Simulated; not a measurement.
# C5H16N2Si: molecular dynamics, part 2 of 3

Aim: follow the molecule's vibrations and see whether its bonds hold. The start is relaxed first. Runs: 100 steps of 0.5 fs under a Langevin thermostat at 400 K; 100 steps of 0.25 fs at constant energy, with velocities drawn for 2000 K; 100 steps of 0.5 fs under a Langevin thermostat at 300 K. SMILES of the start: CN(C)[SiH](C)N(C)C.

RKS PBE-D4/6-31G. Earlier steps stand in the parts before.

### 7 Positions and forces

Extended XYZ, with forces in eV/Å:

```xyz
24
time_fs=12.5 T=302 dE=0.4453
Si   -0.096   -0.044    0.081   -0.606    0.339   -0.308
H    -0.441   -0.031    1.579    0.079   -0.359   -0.138
C     1.788    0.089   -0.242    0.836   -1.354    0.744
H     2.398   -0.783    0.198   -0.900    0.962   -0.307
H     1.922    0.000   -1.326    0.196    0.302   -0.299
H     2.229    1.024    0.155   -0.118   -0.160   -0.191
N    -0.764    1.404   -0.750   -0.069    0.883   -0.262
C    -2.228    1.660   -0.834    1.190    1.501    1.234
H    -2.772    0.757   -0.766   -0.714   -1.496    0.285
H    -2.575    2.367    0.013    0.270   -0.636   -0.954
H    -2.482    2.105   -1.795   -0.059    0.416   -0.460
C     0.047    2.598   -1.137   -1.130    0.114    0.330
H     0.027    2.741   -2.224   -0.326    0.185   -0.485
H    -0.320    3.573   -0.656    0.305   -1.015   -0.274
H     1.093    2.459   -0.916    0.649   -0.092    0.500
N    -1.014   -1.443   -0.628    0.188   -0.571   -0.159
C    -1.450   -2.580    0.232   -0.386    0.032   -0.329
H    -1.382   -2.249    1.297   -0.021   -0.292   -0.394
H    -2.536   -2.827    0.014    0.696    0.116    0.171
H    -0.862   -3.551    0.100   -0.283    0.896    0.020
C    -1.099   -1.668   -2.119    0.360   -1.054    1.595
H    -2.131   -1.860   -2.450   -0.325    0.356    0.054
H    -0.662   -0.811   -2.608    0.075    0.574   -0.486
H    -0.543   -2.598   -2.414    0.094    0.354    0.115
24
time_fs=25.0 T=198 dE=0.8428
Si   -0.127   -0.046    0.073   -0.965   -0.315   -0.480
H    -0.473   -0.299    1.589    0.263    0.252   -0.595
C     1.755    0.142   -0.276    0.747   -0.788    1.133
H     2.378   -0.655    0.303   -0.849    1.219   -1.099
H     1.951    0.153   -1.355    0.070   -0.573   -0.215
H     2.077    1.159    0.025    0.121   -0.326    0.476
N    -0.775    1.458   -0.716    0.360   -0.830    0.283
C    -2.194    1.713   -0.827   -0.187    1.242    1.949
H    -2.657    0.765   -0.874   -1.179   -1.399   -0.134
H    -2.670    2.298    0.089    0.833   -0.718   -1.237
H    -2.427    2.291   -1.712   -0.165    0.333   -0.697
C     0.067    2.566   -1.099   -1.387    2.037    2.261
H     0.114    2.759   -2.158    0.435   -0.089   -0.980
H    -0.417    3.524   -0.635    0.585   -0.852   -0.663
H     1.011    2.518   -0.564    0.654    0.024   -0.509
N    -1.055   -1.470   -0.658    0.694    1.571    1.400
C    -1.512   -2.543    0.212    0.151   -1.156   -0.287
H    -1.464   -2.268    1.292   -0.015    0.032   -0.499
H    -2.568   -2.890   -0.022    0.674    0.329    0.095
H    -0.815   -3.423    0.039   -0.660    0.133    0.405
C    -1.051   -1.726   -2.073   -0.442    0.478   -0.692
H    -2.095   -1.675   -2.491    0.388   -0.945    0.115
H    -0.590   -0.905   -2.617    0.498    0.730   -0.007
H    -0.432   -2.603   -2.361   -0.626   -0.386   -0.024
24
time_fs=37.5 T=169 dE=1.0265
Si   -0.194   -0.036    0.026    1.282    0.349    1.268
H    -0.404   -0.340    1.524   -0.025    0.262   -0.119
C     1.698    0.188   -0.274    1.032   -2.842    0.204
H     2.283   -0.622    0.312   -0.896    0.782   -0.509
H     2.001   -0.052   -1.341   -0.268    0.859    0.745
H     2.077    1.116    0.146    0.180    0.529   -0.293
N    -0.789    1.465   -0.642   -0.698    0.792   -0.433
C    -2.214    1.741   -0.806   -0.865    1.053    1.691
H    -2.871    0.879   -0.997    0.371   -0.445    0.371
H    -2.612    2.311    0.155    0.285   -0.805   -1.565
H    -2.388    2.382   -1.674    0.058    0.474   -0.265
C     0.050    2.623   -1.006    0.613   -0.063    0.258
H     0.318    2.565   -2.047   -0.425    0.303   -1.507
H    -0.423    3.636   -0.802    0.440   -1.008    0.175
H     1.088    2.527   -0.617   -0.660    0.447    0.791
N    -1.029   -1.423   -0.612   -0.263   -1.747   -1.584
C    -1.557   -2.531    0.183   -0.610   -0.435    0.551
H    -1.608   -2.176    1.228   -0.156   -0.165    0.053
H    -2.618   -2.771   -0.155    0.781    0.055    0.258
H    -0.973   -3.533    0.226   -0.335    1.272   -0.531
C    -1.001   -1.730   -2.076   -0.740   -1.161    0.762
H    -2.045   -1.920   -2.491    0.502    1.101    0.199
H    -0.414   -0.926   -2.555   -0.329   -0.448   -0.518
H    -0.613   -2.783   -2.227    0.727    0.840   -0.002
24
time_fs=50.0 T=226 dE=0.9490
Si   -0.224   -0.016    0.010    0.398    0.709    0.254
H    -0.439   -0.180    1.490   -0.249   -0.136    0.333
C     1.669    0.103   -0.200   -0.054   -0.093   -1.408
H     2.075   -0.764    0.341    0.436    0.095   -0.183
H     1.976    0.137   -1.290   -0.233   -0.612    0.731
H     2.069    1.051    0.154    0.098    0.210    0.739
N    -0.849    1.538   -0.609    0.857   -0.212   -0.092
C    -2.267    1.803   -0.775   -1.134   -0.166    1.065
H    -2.817    0.796   -0.906    0.461    1.395   -0.082
H    -2.767    2.349    0.146    0.717   -0.757   -1.169
H    -2.388    2.493   -1.638   -0.430   -0.435   -0.037
C     0.070    2.629   -1.029   -0.900    0.519    2.351
H     0.272    2.617   -2.080    0.833   -0.144   -1.034
H    -0.483    3.555   -0.827   -0.312    0.508   -0.206
H     0.943    2.799   -0.323   -0.329   -0.757   -1.042
N    -0.995   -1.468   -0.648   -0.132    0.779    0.908
C    -1.617   -2.479    0.222    0.288   -1.437   -1.285
H    -1.823   -2.153    1.257    0.436    0.100   -0.196
H    -2.603   -2.808   -0.226    0.494    0.168    0.293
H    -0.914   -3.396    0.166   -1.006    0.674    0.640
C    -0.973   -1.790   -2.040    1.172    0.317   -2.067
H    -1.962   -1.652   -2.524   -0.259   -1.068    0.118
H    -0.390   -1.090   -2.715    0.037    0.197    1.137
H    -0.396   -2.745   -2.269   -1.188    0.145    0.230
```

On run 1: Against a set 400 K the second half averages 248 K with a spread of 57 K; 32 meV/atom has gone into potential energy, and a thermostat that acts over some 200 fs has not made it up in 50 fs. The bonding pattern survives the run.

### 8 Run 2

100 steps of 0.25 fs at constant energy, with velocities drawn for 2000 K, starting from the last frame of an earlier run, with new velocities.

File input.yaml:

```yaml
crystal:
  periodic: [false, false, false]
  atoms:
    - { symbol: Si, position_ang: [-0.223742, -0.016411, 0.01034] }
    - { symbol: H, position_ang: [-0.439389, -0.179891, 1.490411] }
    - { symbol: C, position_ang: [1.668874, 0.102709, -0.199968] }
    - { symbol: H, position_ang: [2.075264, -0.764068, 0.341422] }
    - { symbol: H, position_ang: [1.976543, 0.13729, -1.289516] }
    - { symbol: H, position_ang: [2.069227, 1.051157, 0.154023] }
    - { symbol: "N", position_ang: [-0.849127, 1.537803, -0.609383] }
    - { symbol: C, position_ang: [-2.267006, 1.802925, -0.774647] }
    - { symbol: H, position_ang: [-2.816615, 0.79575, -0.90623] }
    - { symbol: H, position_ang: [-2.766483, 2.348911, 0.146178] }
    - { symbol: H, position_ang: [-2.388374, 2.492642, -1.638296] }
    - { symbol: C, position_ang: [0.070019, 2.628994, -1.028882] }
    - { symbol: H, position_ang: [0.271772, 2.616964, -2.080312] }
    - { symbol: H, position_ang: [-0.482661, 3.554694, -0.826481] }
    - { symbol: H, position_ang: [0.943055, 2.79907, -0.323298] }
    - { symbol: "N", position_ang: [-0.99449, -1.468229, -0.647551] }
    - { symbol: C, position_ang: [-1.616724, -2.479014, 0.222033] }
    - { symbol: H, position_ang: [-1.82298, -2.15299, 1.256842] }
    - { symbol: H, position_ang: [-2.602643, -2.808149, -0.225907] }
    - { symbol: H, position_ang: [-0.91371, -3.395788, 0.165719] }
    - { symbol: C, position_ang: [-0.973055, -1.790028, -2.03999] }
    - { symbol: H, position_ang: [-1.961864, -1.651968, -2.523574] }
    - { symbol: H, position_ang: [-0.389631, -1.089672, -2.715039] }
    - { symbol: H, position_ang: [-0.395763, -2.744612, -2.26933] }
basis:
  gaussian: { orbitals: "6-31G" }
hamiltonian:
  xc: pbe
  dispersion: d4
md:
  timestep: 0.25
  n_steps: 100
  ensemble: nve
  temperature: 2000.0
  initial_velocities: maxwell_boltzmann
  seed: 751422
```

The run is started by

```
$ dft run input.yaml --threads 2 --pin off --max-ram 3072MiB --backend cpu --events-out ev --progress --plain --runs-dir out
```

Log, shortened:

```text
Warning: RAYON_NUM_THREADS=2 ignored (pool sized by the plan → 2); use --threads N
[...]
Functional definition: PBE
[...]
1677 factors; integrals over basis functions are off by at most 1.8e-4 eV
[...]
mean field -16284.46984134 eV, -598.4432286591 hartree, gradient 1.7e-5 eV, S^2 0.000000; 0 other end points of the search recorded, 0 dependent functions left out
[...]
reference -16284.46987569 eV, -598.4432299216 hartree; 37, 37 occupied and 71, 71 virtual orbitals, 1677 factors
[...]
md step    36: t =     9.00 fs  T =  1144.7 K  F+E_penalty+E_count = -16282.62958237 eV  E_kin = 3.255334 eV  conserved = -16279.37424797 eV  (27 SCF iters, 3 dispersion substeps)
[...]
md step    46: t =    11.50 fs  T =  1594.4 K  F+E_penalty+E_count = -16283.91360735 eV  E_kin = 4.533921 eV  conserved = -16279.37968592 eV  (26 SCF iters, 3 dispersion substeps)
md step    47: t =    11.75 fs  T =  1580.2 K  F+E_penalty+E_count = -16283.87324139 eV  E_kin = 4.493782 eV  conserved = -16279.37945904 eV  (26 SCF iters, 3 dispersion substeps)
```

### 9 The log goes on: dynamics from the last frame of an earlier run

Output, continued, shortened:

```text
md step    48: t =    12.00 fs  T =  1550.7 K  F+E_penalty+E_count = -16283.78873889 eV  E_kin = 4.409688 eV  conserved = -16279.37905040 eV  (26 SCF iters, 3 dispersion substeps)
[...]
md step    61: t =    15.25 fs  T =  1015.3 K  F+E_penalty+E_count = -16282.26287392 eV  E_kin = 2.887310 eV  conserved = -16279.37556419 eV  (26 SCF iters, 3 dispersion substeps)
[...]
Atom 20 at    -1.325345    -1.580047    -2.125348 Å, force     0.854807    -2.118178    -0.159737 eV/Å
Atom 21 at    -2.374916    -1.438852    -1.891660 Å, force    -0.966310    -0.830688    -0.325134 eV/Å
Atom 22 at    -1.146750    -0.721088    -2.746656 Å, force     1.189502     1.515033     0.342083 eV/Å
Atom 23 at    -1.062979    -2.400132    -2.974169 Å, force    -0.753854     0.791561     2.500683 eV/Å
Dipole moment:    -0.231319     0.069157    -0.289128 e Å
```

Run time: 9 min. Hardware: 2 threads of Arm Neoverse V2, shared host; peak memory 0.24 GiB.

### 10 The trajectory

One step in 8; energies are changes from step 0:

```tsv
time (fs)	T (K)	potential energy change (meV/atom)	total energy change (meV/atom)
0.0	2000	0.0	0.00
2.0	1459	64.3	0.22
4.0	1210	93.8	0.18
6.0	1225	92.0	0.14
8.0	1110	105.6	0.20
10.0	1367	75.2	0.14
12.0	1551	53.3	0.05
14.0	1120	104.5	0.22
16.0	1023	116.0	0.19
18.0	1127	103.6	0.11
20.0	1079	109.4	0.24
22.0	1468	63.1	0.06
24.0	1366	75.2	0.14
25.0	1153	100.5	0.21
```

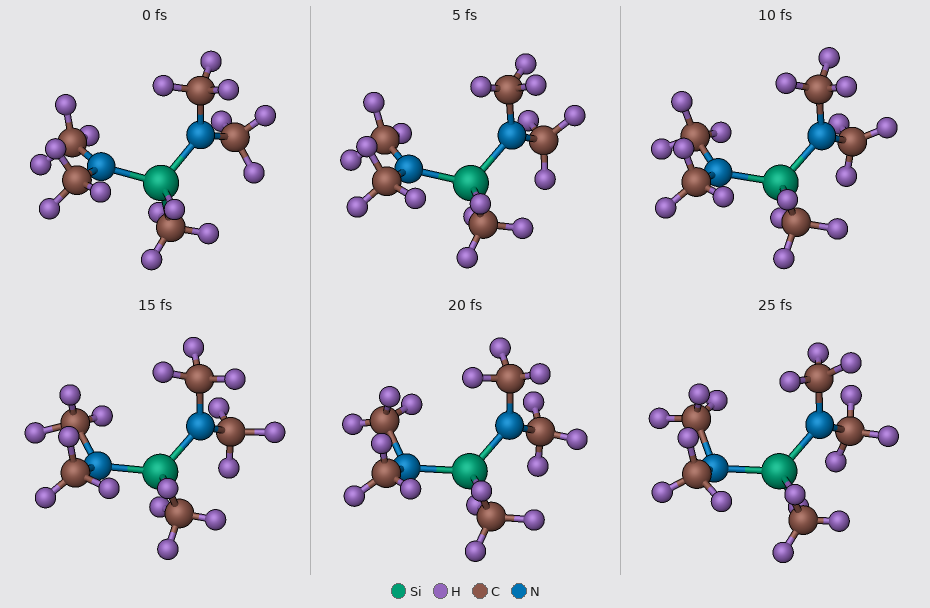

The system at six times, viewed from a free direction. Sticks join atoms within a bonding distance in each frame.

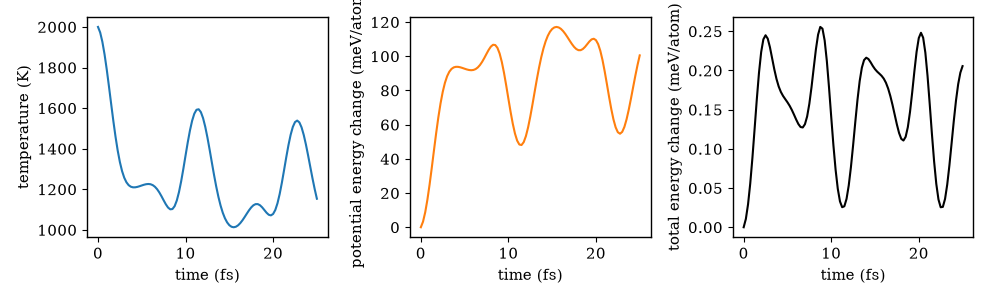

Time series of the run, each on its own scale.

### 11 Positions and forces

Positions (Å) and forces (eV/Å):

```xyz
24
time_fs=6.2 T=1221 dE=2.2196
Si   -0.194   -0.015   -0.021   -4.064   -0.305    1.114
H    -0.693   -0.271    1.430    0.489    0.195   -0.188
C     1.541    0.200   -0.171    4.727    2.024    1.028
H     2.001   -0.579    0.456    0.443    0.089    0.023
H     2.055    0.209   -1.129   -0.241   -0.647   -0.798
H     1.956    1.288    0.179   -0.837   -2.615    0.276
N    -0.826    1.570   -0.591   -1.772   -3.164    0.675
C    -2.272    1.766   -0.840    0.418    3.448    1.445
H    -2.944    0.932   -0.637    0.280   -1.290   -1.997
H    -2.841    2.312   -0.011    1.163    0.735    0.420
H    -2.318    2.620   -1.621   -0.830   -2.131   -0.128
C     0.121    2.549   -0.974   -0.645    0.679   -2.859
H     0.285    2.538   -2.127   -0.100    0.166    0.814
H    -0.437    3.505   -0.806    1.592    0.361    0.572
H     1.108    2.196   -0.591   -0.744    2.001    0.166
N    -0.897   -1.559   -0.669    0.479    1.841    3.712
C    -1.581   -2.495    0.230    0.046    0.430   -0.391
H    -1.570   -2.078    1.274   -0.818   -0.186   -0.766
H    -2.509   -2.688   -0.334   -1.010    0.074    1.068
H    -1.156   -3.496    0.321    0.927   -0.480   -0.188
C    -1.087   -1.704   -2.003    1.068   -1.408   -5.256
H    -2.090   -1.717   -2.545    0.023    0.080    1.173
H    -0.507   -0.967   -2.602   -0.148    0.310    0.297
H    -0.573   -2.643   -2.347   -0.447   -0.207   -0.214
24
time_fs=12.5 T=1455 dE=1.5529
Si   -0.210   -0.017   -0.038   -2.670   -1.144    2.005
H    -0.792   -0.297    1.348    0.437    0.310    0.377
C     1.534    0.314   -0.129    2.674   -4.529   -0.642
H     2.059   -0.384    0.550   -0.143   -0.840   -0.137
H     2.006    0.078   -1.118   -0.171    0.970    0.523
H     1.751    1.147    0.406    1.097    3.413    0.958
N    -0.842    1.533   -0.561   -0.905   -0.045   -1.183
C    -2.270    1.790   -0.855   -0.469    0.294    1.311
H    -2.893    0.840   -0.961    0.721    0.709    0.868
H    -2.620    2.500   -0.014   -0.317   -1.019   -1.055
H    -2.500    2.274   -1.815    0.611    0.444   -0.321
C     0.146    2.490   -0.987   -0.127    2.498   -1.010
H     0.265    2.529   -2.080   -0.760    0.583   -0.711
H     0.086    3.596   -0.590   -0.384   -1.751   -0.385
H     1.134    2.139   -0.787    0.620    0.187    0.756
N    -0.793   -1.609   -0.619   -0.695   -0.461   -2.288
C    -1.545   -2.522    0.213   -1.606    1.095    2.391
H    -1.521   -1.976    1.259   -0.273   -1.303   -1.218
H    -2.677   -2.529   -0.092    1.436   -0.247    0.299
H    -1.203   -3.586    0.406    0.117    0.832   -0.709
C    -1.170   -1.649   -2.086    0.484   -2.498    0.972
H    -2.287   -1.750   -2.235    0.458    1.033    0.164
H    -0.647   -0.752   -2.446   -0.460   -0.260   -1.254
H    -0.857   -2.681   -2.542    0.327    1.729    0.289
24
time_fs=18.8 T=1111 dE=2.5308
Si   -0.262   -0.033   -0.029    1.004   -0.634    1.907
H    -0.738   -0.223    1.394    0.068   -0.019    0.387
C     1.619    0.358   -0.062   -0.316    0.193    3.211
H     2.090   -0.416    0.588    0.062    0.015   -0.368
H     1.969    0.229   -1.088    0.654    0.802   -0.067
H     1.721    1.379    0.626    0.352   -2.378   -2.098
N    -0.878    1.493   -0.560    1.694    2.532   -1.741
C    -2.266    1.828   -0.858    1.231   -3.089   -3.932
H    -2.687    0.810   -1.046   -1.135    0.162    1.922
H    -2.583    2.534   -0.157   -1.723    1.161    0.931
H    -2.483    1.994   -2.009    0.816    1.494    1.503
C     0.177    2.482   -1.040   -0.140    0.287   -0.404
H     0.040    2.687   -2.143    0.165    0.199    0.899
H     0.403    3.393   -0.440   -1.978    0.797   -0.007
H     1.216    2.206   -0.814   -0.289   -1.273   -1.185
N    -0.703   -1.663   -0.615   -1.024    0.012   -2.975
C    -1.539   -2.523    0.234    0.719    0.356    0.311
H    -1.548   -2.105    1.221    1.008    0.218    1.478
H    -2.618   -2.473    0.154   -1.039   -0.331   -1.495
H    -1.155   -3.543    0.277   -0.157   -0.399   -0.111
C    -1.245   -1.637   -2.148   -0.625    3.603    3.538
H    -2.327   -1.493   -1.870    0.257   -0.719   -1.301
H    -0.949   -0.631   -2.629    0.049   -1.309    0.478
H    -0.966   -2.453   -2.739    0.347   -1.683   -0.882
24
time_fs=25.0 T=1153 dE=2.4124
Si   -0.301   -0.055    0.006    2.743    0.976    1.699
H    -0.653   -0.154    1.540   -0.086   -0.241   -0.696
C     1.699    0.373    0.060   -1.854   -3.567   -2.867
H     2.162   -0.499    0.526    0.502    0.147    0.146
H     2.100    0.593   -0.969   -0.028   -1.322    0.220
H     1.862    1.289    0.445    0.503    3.175    2.852
N    -0.877    1.509   -0.602    1.638    0.485   -0.615
C    -2.243    1.806   -0.920   -1.986    0.181    2.991
H    -2.809    0.866   -0.581    0.062    0.884   -1.454
H    -2.924    2.633   -0.304    2.034   -1.099   -0.640
H    -2.247    2.192   -1.913   -0.939   -0.227   -1.654
C     0.202    2.486   -1.099   -2.246    0.942    1.532
H    -0.195    2.963   -2.040    0.588   -0.390    0.211
H     0.154    3.333   -0.284    0.870   -1.048   -1.344
H     1.186    1.955   -1.195   -1.101    1.190   -0.244
N    -0.642   -1.715   -0.685   -1.701    1.272   -1.256
C    -1.525   -2.513    0.272   -0.214   -0.813    0.662
H    -1.296   -2.277    1.452   -0.659   -0.192   -2.878
H    -2.687   -2.507    0.007    1.906    0.381    0.673
H    -1.181   -3.554    0.103   -0.358   -0.092    0.306
C    -1.325   -1.580   -2.125    0.855   -2.118   -0.160
H    -2.375   -1.439   -1.892   -0.966   -0.831   -0.325
H    -1.147   -0.721   -2.747    1.190    1.515    0.342
H    -1.063   -2.400   -2.974   -0.754    0.792    2.501
```

Reading of run 2. The temperature starts at 2000 K and averages 1208 K in the second half, where it ranges from 1013 to 1539 K. The total energy strays from its start by at most 0.26 meV/atom, 0.2 % of the mean kinetic energy, which is good for a step of 0.25 fs. The bonding pattern survives the run.

### 12 Run 3

100 steps of 0.5 fs under a Langevin thermostat at 300 K, from the relaxed start. H is given a mass of 2.014 u.

File input.yaml:

```yaml
crystal:
  periodic: [false, false, false]
  atoms:
    - { symbol: Si, position_ang: [-0.09288, -0.02127, 0.054415] }
    - { symbol: H, position_ang: [-0.373384, -0.162748, 1.550936] }
    - { symbol: C, position_ang: [1.804137, 0.011843, -0.210406] }
    - { symbol: H, position_ang: [2.233786, -0.919533, 0.195786] }
    - { symbol: H, position_ang: [2.060546, 0.070678, -1.281555] }
    - { symbol: H, position_ang: [2.273113, 0.861748, 0.314175] }
    - { symbol: "N", position_ang: [-0.77297, 1.419688, -0.752214] }
    - { symbol: C, position_ang: [-2.22318, 1.614761, -0.815741] }
    - { symbol: H, position_ang: [-2.736034, 0.673446, -0.558504] }
    - { symbol: H, position_ang: [-2.573358, 2.410915, -0.122436] }
    - { symbol: H, position_ang: [-2.534645, 1.903541, -1.841253] }
    - { symbol: C, position_ang: [0.006049, 2.584167, -1.167381] }
    - { symbol: H, position_ang: [-0.259487, 2.884838, -2.202816] }
    - { symbol: H, position_ang: [-0.171064, 3.466286, -0.512669] }
    - { symbol: H, position_ang: [1.083473, 2.35902, -1.149067] }
    - { symbol: "N", position_ang: [-0.964775, -1.429664, -0.609791] }
    - { symbol: C, position_ang: [-1.41568, -2.551496, 0.210169] }
    - { symbol: H, position_ang: [-1.336619, -2.293511, 1.279608] }
    - { symbol: H, position_ang: [-2.476627, -2.798781, -0.006325] }
    - { symbol: H, position_ang: [-0.818982, -3.473713, 0.034883] }
    - { symbol: C, position_ang: [-1.120037, -1.6187, -2.052046] }
    - { symbol: H, position_ang: [-2.174812, -1.853175, -2.306688] }
    - { symbol: H, position_ang: [-0.844749, -0.690037, -2.579165] }
    - { symbol: H, position_ang: [-0.490524, -2.448406, -2.441614] }
basis:
  gaussian: { orbitals: "6-31G" }
hamiltonian:
  xc: pbe
  dispersion: d4
md:
  timestep: 0.5
  n_steps: 100
  ensemble: nvt_langevin
  temperature: 300.0
  initial_velocities: maxwell_boltzmann
  seed: 404390
  friction: 0.001
  masses: [{ species: H, mass: 2.014 }]
```

The run is started by

```
$ dft run input.yaml --threads 2 --pin off --max-ram 3072MiB --backend cpu --events-out ev --progress --plain --runs-dir out
```

Log, shortened:

```text
Warning: RAYON_NUM_THREADS=2 ignored (pool sized by the plan → 2); use --threads N
[...]
[... 1 set-up line as earlier in the session ...]
[...]
1677 factors; integrals over basis functions are off by at most 1.6e-4 eV
[...]
mean field -16285.40999076 eV, -598.4777785129 hartree, gradient 2.7e-5 eV, S^2 0.000000; 0 other end points of the search recorded, 0 dependent functions left out
[...]
reference -16285.41002488 eV, -598.4777797668 hartree; 37, 37 occupied and 71, 71 virtual orbitals, 1677 factors
[...]
md step    33: t =    16.50 fs  T =   197.9 K  F+E_penalty+E_count = -16285.77913993 eV  E_kin = 0.613935 eV  (26 SCF iters)
[...]
md step    44: t =    22.00 fs  T =   134.0 K  F+E_penalty+E_count = -16285.59350204 eV  E_kin = 0.415550 eV  (27 SCF iters)
md step    45: t =    22.50 fs  T =   132.2 K  F+E_penalty+E_count = -16285.59231989 eV  E_kin = 0.410092 eV  (27 SCF iters)
md step    46: t =    23.00 fs  T =   131.8 K  F+E_penalty+E_count = -16285.58724303 eV  E_kin = 0.408918 eV  (27 SCF iters)
```

### 13 More of the same log: dynamics from the start

Output, continued, shortened:

```text
md step    47: t =    23.50 fs  T =   130.5 K  F+E_penalty+E_count = -16285.57729294 eV  E_kin = 0.404732 eV  (27 SCF iters)
[...]
md step    60: t =    30.00 fs  T =   160.5 K  F+E_penalty+E_count = -16285.66273593 eV  E_kin = 0.497815 eV  (26 SCF iters)
[...]
md step    73: t =    36.50 fs  T =   115.1 K  F+E_penalty+E_count = -16285.54815605 eV  E_kin = 0.356925 eV  (27 SCF iters)
[...]
Atom 20 at    -1.124820    -1.602109    -1.973933 Å, force     0.289542     0.422440     0.906094 eV/Å
Atom 21 at    -2.145980    -1.902680    -2.186100 Å, force    -0.609195    -0.151948    -0.521328 eV/Å
Atom 22 at    -0.919194    -0.609803    -2.405528 Å, force    -0.070491    -0.115120    -0.422063 eV/Å
Atom 23 at    -0.431208    -2.376394    -2.405508 Å, force    -0.120559     0.336021     0.419320 eV/Å
Dipole moment:     0.111807    -0.017063    -0.112514 e Å
```

Wall time 8.3 min (2 threads of Arm Neoverse V2, shared host); peak memory 0.25 GiB.

[end of part 2 of 3]
